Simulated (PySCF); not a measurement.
```xyz
13
charge 0, multiplicity 1
C     2.4901    0.4758    0.2692
C     1.7131   -0.5211   -0.1882
B     0.2880   -0.3236   -0.7597
P    -0.7799    1.2136   -0.5253
Si   -2.7671    0.2634   -0.0828
H     3.5212    0.3100    0.5993
H     2.1304    1.5104    0.3113
H     2.1551   -1.5256   -0.2224
H    -0.1779   -1.1523   -1.5109
H    -0.4178    1.6967    0.7642
H    -3.2394   -0.3512   -1.3579
H    -2.7259   -0.7862    0.9807
H    -3.7168    1.3341    0.3439
```

Describe the molecule in this file.

Formula C₂H₈BPSi. Its SMILES string is `C=CBP[SiH3]`. It has no ring. Among its groups: alkene, Si–H bond, B–H bond. The point group is C1. Coordination: 2 C trigonal planar; 1 B trigonal planar; 1 P trigonal pyramidal; 1 Si tetrahedral.

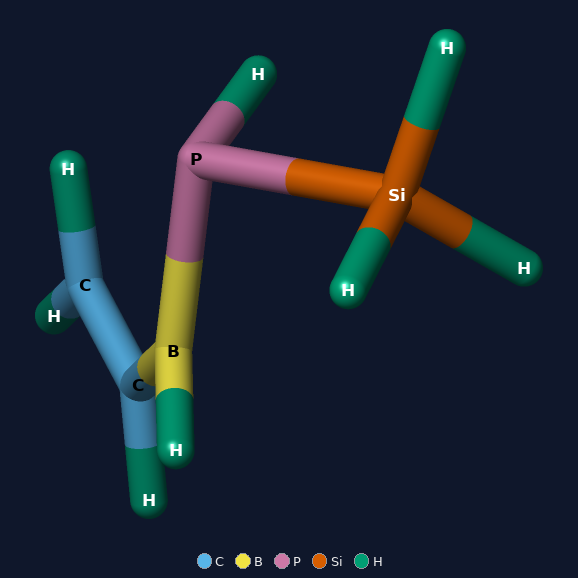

Source: calculation with PySCF.

Timing: the B3LYP/cc-pVTZ indirect spin-spin coupling run behind this (13 atoms in its input) needed 55 s of wall time on one thread of Arm Neoverse V2, with a peak memory of 1.1 GiB. The host was shared with other jobs, which can slow a run.
